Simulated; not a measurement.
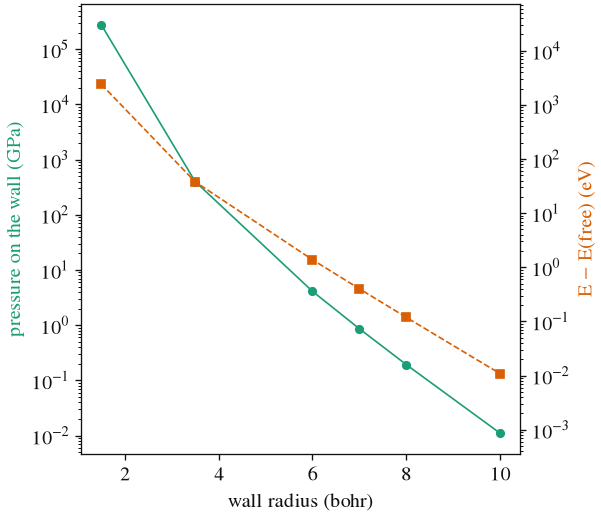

The neutral seaborgium atom in the configuration [Rn] 5f14 6d4 7s2. It is put inside a hard spherical wall of varying radius. Theory: scalar-relativistic Kohn-Sham, PBE, spin-unpolarised, spherical densities, finite nucleus (computed with the in-house radial solver). The plot shows the pressure on the wall (left axis) and the energy above the free species (right axis).

How do pressure and energy grow as the wall closes in?

The pressure grows from 0.011 GPa at 10 bohr through 0.86 GPa at 7 bohr to 280000 GPa at 1.5 bohr, and the energy above the free species from 0.0108 eV through 0.402 eV to 2398 eV. The pressure is −dE/dV with V = 4πR³/3.

Time and hardware: 7 timed runs behind this needed 0.18 to 0.23 s of wall time each (median 0.2 s), on one thread (processor not recorded).
